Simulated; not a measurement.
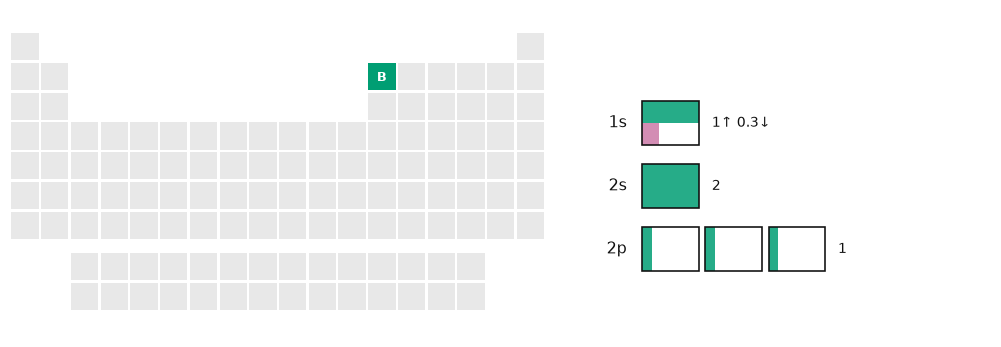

*Left, the place of boron in the periodic table; right, the outer shells as the input fills them: a box for each of the 2l + 1 orbitals, shaded by the share of the shell that is filled, up spin in the upper half and down spin in the lower, with the electron count at the right.*

Run report: B (charge +0.7), atomic calculation

B (charge +0.7), configuration 1s1 1s0.3 2s2 2p1. Level asked for: scalar-relativistic Kohn-Sham, SCAN, spin-polarised, spherical densities, finite nucleus (a radial solver).

### Input
```
Z 5
configuration 1s1 1s0.3 2s2 2p1
relativity scalar-relativistic
functional scan,scan
spin polarised
nucleus finite rms 2.406 fm
c 137.035999084
```

Energies in input and log are in hartree, lengths in bohr (the nuclear radius in fm).

### Log
```
1s      1   1.0000          -8.33633954
2s      1   1.0000          -0.75461404
2p      1   1.0000          -0.49811556
1s      2   0.3000          -7.67057213
2s      2   1.0000          -0.65591963
2p      2   0.0000          -0.72731277
Etot -19.5672511457527
Ekin 19.497536883687648
Encl -44.15963278787058
Eh 8.035400146611778
Exc -2.9405553881815485
err 2.7759022107251883e-06
it 170
```

### What the run reported

| quantity | value |
| --- | --- |
| outcome | not converged |
| total energy | −19.567251 hartree |
| kinetic energy | 19.497537 hartree |
| electron–nucleus energy | −44.159633 hartree |
| Hartree energy | 8.035400 hartree |
| exchange–correlation energy | −2.940555 hartree |
| SCF iterations | 170 |
| hardware | 1 CPU thread, shared host |
| wall time | 0.81 s |

### What went wrong

The run did not meet its convergence test in 170 iterations, so its last values are not results.
